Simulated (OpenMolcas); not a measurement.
# NH (imidogen): a chain of runs

Aim: a series of 9 runs (ROHF/3-21G, CASSCF(6,5)/3-21G, CASPT2(6,5)/3-21G, CASPT2[IPEA 0](6,5)/3-21G, SC-NEVPT2(6,5)/3-21G, PC-NEVPT2(6,5)/3-21G, MC-PDFT[tPBE](6,5)/3-21G, MRCI(6,5)/3-21G, and more) of NH (imidogen). 

The calculation is run with OpenMolcas 26.06.

### 1 The structure to begin with

The species is NH (2 atoms), meant as a triplet with charge 0. SMILES: `[NH]`. The N1–H2 distance was set to 1.813 Å, away from the relaxed value.

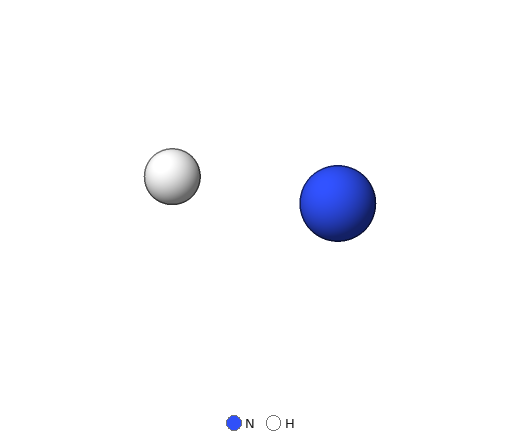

Viewed from a chosen angle; nitrogen blue, hydrogen white.

### 2 A single-point energy at ROHF/3-21G (run 1)

step1.inp reads:

```
&gateway
 baslib=$CurrDir
 coord
 2
 angstrom
 N        0.000000       0.000000      -0.777190
 H        0.000000       0.000000       1.036210
 basis=3-21G
 group=NoSym

&seward

&scf
 uhf
 spin=3
 prorbitals=1 1

&rasscf
 fileorb=$Project.UnaOrb
 spin=3
 nactel=2 0 0
 inactive=3
 ras2=2
 outorbitals=Canonical
 orblisting=Nothing
```

The basis set 3-21G is read from a file made from the Basis Set Exchange's data (not shown).

Started as:

```
$ export MOLCAS_MEM=1860
$ pymolcas step1.inp > step1.log
```

What it wrote, shortened:

```text
--- Start Module: gateway ---
[...]
--- Stop Module: gateway /rc=_RC_ALL_IS_WELL_ ---
[...]
      Basis functions           11
[...]
--- Start Module: scf ---
[...]
       Convergence after  15 Iterations
[...]
::    Total SCF energy                                -54.6052431993
[...]
      Total spin, S                                     1.2413726365
[...]
--- Stop Module: scf /rc=_RC_ALL_IS_WELL_ ---
--- Start Module: rasscf ---
[...]
      Number of active orbitals                  2
[...]
      Spin quantum number                      1.0
[...]
      Active orbitals                            2
[...]
      Number of CSFs                             1
[...]
      Number of root(s) required                 1
[...]
      Convergence after  9 iterations
[...]
      printout of CI-coefficients larger than  0.05 for root  1
      energy=     -54.532074
      conf/sym  11     Coeff  Weight
             1  uu   1.00000 1.00000
      Natural orbitals and occupation numbers for root  1
      sym 1:   1.000000   1.000000
      ************************************************************************************************************************
      *                                                    Final results                                                     *
[...]
::    RASSCF root number  1 Total energy:    -54.53207376
[...]
      Total electronic charge=    8.000000
      Total            charge=   -0.000000
[...]
      Dipole Moment (debye):
      Origin of the operator (angstrom)=    0.0000    0.0000   -0.6554
                   X= -5.8383E-17               Y=  5.2076E-17               Z=  4.9300E-01           Total=  4.9300E-01
      Quadrupole Moment (debye*angstrom):
[...]
--- Stop Module: rasscf /rc=_RC_ALL_IS_WELL_ ---
[...]
```

Wall time 3.3 s (1 thread of AMD EPYC 7R43 (Zen 3), shared host); peak memory 0.36 GiB.

### 3 The energy at CASSCF(6,5)/3-21G (run 2)

step2.input reads:

```
* HN CASSCF
&GATEWAY
BasLib=$CurrDir
Coord
2
angstrom
N        0.000000       0.000000      -0.777190
H        0.000000       0.000000       1.036210
Basis=3-21G
Group=NoSym
&SEWARD
&RASSCF
FileOrb=$CurrDir/step1.RasOrb
Spin=3
Nactel=6 0 0
Inactive=1
Ras2=5
OrbListing=Nothing
OrbAppear=Compact
```

The basis set 3-21G is read from a file made from the Basis Set Exchange's data (not shown).

Started as:

```
$ export MOLCAS_MEM=1860
$ pymolcas step2.input > step2.log
```

What it wrote, shortened:

```text
--- Start Module: gateway ---
[...]
--- Stop Module: gateway /rc=_RC_ALL_IS_WELL_ ---
--- Start Module: seward ---
[...]
      Basis functions           11
--- Stop Module: seward /rc=_RC_ALL_IS_WELL_ ---
[...]
--- Start Module: rasscf ---
[...]
      Number of active orbitals                  5
[...]
      Spin quantum number                      1.0
[...]
      Active orbitals                            5
[...]
      Number of CSFs                            45
[...]
      Number of root(s) required                 1
[...]
      Convergence after  7 iterations
[...]
      printout of CI-coefficients larger than  0.05 for root  1
      energy=     -54.621649
      conf/sym  11111     Coeff  Weight
             1  22uu0  -0.88165 0.77730
             8  2uduu   0.22029 0.04853
            14  2uudu  -0.12718 0.01618
            15  2uuud  -0.17964 0.03227
            30  20uu2   0.35335 0.12486
      Natural orbitals and occupation numbers for root  1
      sym 1:   1.998628   1.653166   1.000000   1.000000   0.348206
      ************************************************************************************************************************
      *                                                    Final results                                                     *
[...]
::    RASSCF root number  1 Total energy:    -54.62164915
[...]
      Total electronic charge=    8.000000
      Total            charge=   -0.000000
[...]
      Dipole Moment (debye):
      Origin of the operator (angstrom)=    0.0000    0.0000   -0.6554
                   X=  9.5265E-16               Y=  1.2551E-15               Z=  2.5565E-01           Total=  2.5565E-01
      Quadrupole Moment (debye*angstrom):
[...]
--- Stop Module: rasscf /rc=_RC_ALL_IS_WELL_ ---
[...]
```

Run time: 2.5 s. Hardware: 1 thread of AMD EPYC 7R43 (Zen 3), shared host; peak memory 0.37 GiB.

Runs 3 to 4 aren't shown in full; the table further down has their settings and results.

### 4 The energy at SC-NEVPT2(6,5)/3-21G (run 5)

step5.input reads:

```
>>> EXPORT MOLCAS_PRINT=2

&GATEWAY
 BasLib = $CurrDir
 Coord
 2
 angstrom
 N        0.000000       0.000000      -0.777190
 H        0.000000       0.000000       1.036210
 Basis = 3-21G
 Group = NoSym

&SEWARD

&RASSCF
 FileOrb = $CurrDir/step2.RasOrb
 Spin = 3
 Nactel = 6 0 0
 Inactive = 1
 Ras2 = 5
 OrbListing = Nothing
 OrbAppear = Compact

&CASPT2
 SC-NEVPT2
 Frozen = 1
```

The basis set 3-21G is read from a file made from the Basis Set Exchange's data (not shown).

Started as:

```
$ export MOLCAS_MEM=1860
$ pymolcas step5.input > step5.log
```

What it wrote, shortened:

```text
--- Start Module: gateway ---
[...]
--- Stop Module: gateway /rc=_RC_ALL_IS_WELL_ ---
[...]
      Basis functions           11
[...]
--- Start Module: rasscf ---
[...]
      Number of active orbitals                  5
[...]
      Spin quantum number                      1.0
[...]
      Active orbitals                            5
[...]
      Number of CSFs                            45
[...]
      Number of root(s) required                 1
[...]
      Convergence after  4 iterations
[...]
      printout of CI-coefficients larger than  0.05 for root  1
      energy=     -54.621649
      conf/sym  11111     Coeff  Weight
             1  22uu0  -0.88165 0.77730
             8  2uduu   0.22029 0.04853
            14  2uudu  -0.12718 0.01618
            15  2uuud  -0.17964 0.03227
            30  20uu2   0.35335 0.12486
      Natural orbitals and occupation numbers for root  1
      sym 1:   1.998628   1.653166   1.000000   1.000000   0.348206
      ************************************************************************************************************************
      *                                                    Final results                                                     *
[...]
::    RASSCF root number  1 Total energy:    -54.62164915
[...]
      Total electronic charge=    8.000000
      Total            charge=   -0.000000
[...]
      Dipole Moment (debye):
      Origin of the operator (angstrom)=    0.0000    0.0000   -0.6554
                   X= -2.0831E-17               Y= -3.2546E-15               Z=  2.5565E-01           Total=  2.5565E-01
      Quadrupole Moment (debye*angstrom):
[...]
--- Stop Module: rasscf /rc=_RC_ALL_IS_WELL_ ---
--- Start Module: caspt2 ---
[...]
 ###    WARNING: User changed nr of frozen orbitals.                         ###
 ###############################################################################
[...]
      E2 (Variational):          -0.0279695400
[...]
      E2 (Variational):          -0.0277527576
      Total energy:             -54.6494019118
[...]
      Reference weight:           0.99345
[...]
::    SC-NEVPT2 Root  1     Total energy:    -54.64940191
[...]
--- Stop Module: caspt2 /rc=_RC_ALL_IS_WELL_ ---
[...]
```

Run time: 2.6 s. Hardware: 1 thread of AMD EPYC 7R43 (Zen 3), shared host; peak memory 0.37 GiB.

Runs 6 to 8 aren't shown in full; the table further down has their settings and results.

### 5 A single-point energy at MRACPF(6,5)/3-21G (run 9)

step9.input reads:

```
&GATEWAY
BasLib = $CurrDir
Coord
2
angstrom
N        0.000000       0.000000      -0.777190
H        0.000000       0.000000       1.036210
Basis = 3-21G
Group = NoSym
&SEWARD
&RASSCF
FileOrb = $CurrDir/step2.RasOrb
Spin = 3
Nactel = 6 0 0
Inactive = 1
Ras2 = 5
OrbListing = Nothing
OrbAppear = Compact
&MOTRA
LumOrb
Frozen = 1
&GUGA
Electrons = 6
Spin = 3
Inactive = 0
Active = 5
CIAll = 1
&MRCI
ACPF
```

The basis set 3-21G is read from a file made from the Basis Set Exchange's data (not shown).

Started as:

```
$ export MOLCAS_MEM=1860
$ pymolcas step9.input > step9.log
```

What it wrote, shortened:

```text
--- Start Module: gateway ---
[...]
--- Stop Module: gateway /rc=_RC_ALL_IS_WELL_ ---
[...]
      Basis functions           11
[...]
      Number of active orbitals                  5
[...]
      Spin quantum number                      1.0
[...]
      Active orbitals                            5
[...]
      Number of CSFs                            45
[...]
      Number of root(s) required                 1
[...]
      Convergence after  4 iterations
[...]
      printout of CI-coefficients larger than  0.05 for root  1
      energy=     -54.621649
      conf/sym  11111     Coeff  Weight
             1  22uu0  -0.88165 0.77730
             8  2uduu   0.22029 0.04853
            14  2uudu  -0.12718 0.01618
            15  2uuud  -0.17964 0.03227
            30  20uu2   0.35335 0.12486
      Natural orbitals and occupation numbers for root  1
      sym 1:   1.998628   1.653166   1.000000   1.000000   0.348206
      ************************************************************************************************************************
      *                                                    Final results                                                     *
[...]
::    RASSCF root number  1 Total energy:    -54.62164915
[...]
      Dipole Moment (debye):
      Origin of the operator (angstrom)=    0.0000    0.0000   -0.6554
                   X= -2.0831E-17               Y= -3.2546E-15               Z=  2.5565E-01           Total=  2.5565E-01
      Quadrupole Moment (debye*angstrom):
[...]
      *** WARNING: Default frozen orbitals is overwritten by user input.
      *** Default values:   1
[...]
--- Start Module: guga ---
[...]
--- Stop Module: guga /rc=_RC_ALL_IS_WELL_ ---
--- Start Module: mrci ---
[...]
       USE THE DEFAULT ACPF G-VALUE GFAC=  0.33333333333333331
[...]
    MR ACPF CALCULATION.
[...]
            REFERENCE CI ENERGY:   -54.62164915
[...]
        ACPF CORRELATION ENERGY:    -0.03673394
                    ACPF ENERGY:   -54.65838310
[...]
      Total electronic charge=    8.000000
      Total            charge=    0.000000
[...]
  ACPF State   1     Total energy:    -54.65838310
[...]
--- Stop Module: mrci /rc=_RC_ALL_IS_WELL_ ---
[...]
```

Run time: 2.8 s. Hardware: 1 thread of AMD EPYC 7R43 (Zen 3), shared host; peak memory 0.37 GiB.

### 6 The series

| run | level | active rule | inactive | energy (Eh) | dipole moment (D) of the reference | wall time |
| --- | --- | --- | --- | --- | --- | --- |
| 1 | ROHF/3-21G | – | – | -54.532074 | 0.49 | 3.3 s |
| 2 | CASSCF(6,5)/3-21G | full valence | 1 | -54.621649 | 0.26 | 2.5 s |
| 3 | CASPT2(6,5)/3-21G | full valence | 1 | -54.654066 | 0.26 | 3.3 s |
| 4 | CASPT2[IPEA 0](6,5)/3-21G | full valence | 1 | -54.655472 | 0.26 | 3.3 s |
| 5 | SC-NEVPT2(6,5)/3-21G | full valence | 1 | -54.649402 | 0.26 | 2.6 s |
| 6 | PC-NEVPT2(6,5)/3-21G | full valence | 1 | -54.649619 | 0.26 | 2.5 s |
| 7 | MC-PDFT[tPBE](6,5)/3-21G | full valence | 1 | -54.751860 | 0.26 | 2.5 s |
| 8 | MRCI(6,5)/3-21G | full valence | 1 | -54.658106 | 0.26 | 2.5 s |
| 9 | MRACPF(6,5)/3-21G | full valence | 1 | -54.658383 | 0.26 | 2.8 s |

### 7 Outcome

| quantity | value |
| --- | --- |
| run 9, MRACPF(6,5)/3-21G: total energy | -54.65838 Eh |
| run 9, MRACPF(6,5)/3-21G: dipole moment (CASSCF density) | 0.26 D |

In words: Below the ROHF energy at the same shape and in the same basis (3-21G): CASSCF(6,5) -89.6 mEh; CASPT2(6,5) -122.0 mEh; CASPT2[IPEA 0](6,5) -123.4 mEh; SC-NEVPT2(6,5) -117.3 mEh; PC-NEVPT2(6,5) -117.5 mEh; MRCI(6,5) -126.0 mEh. Active-space methods hold only the correlation inside their space unless a perturbation or CI step follows. All runs together took 26 s, the longest 3.3 s.
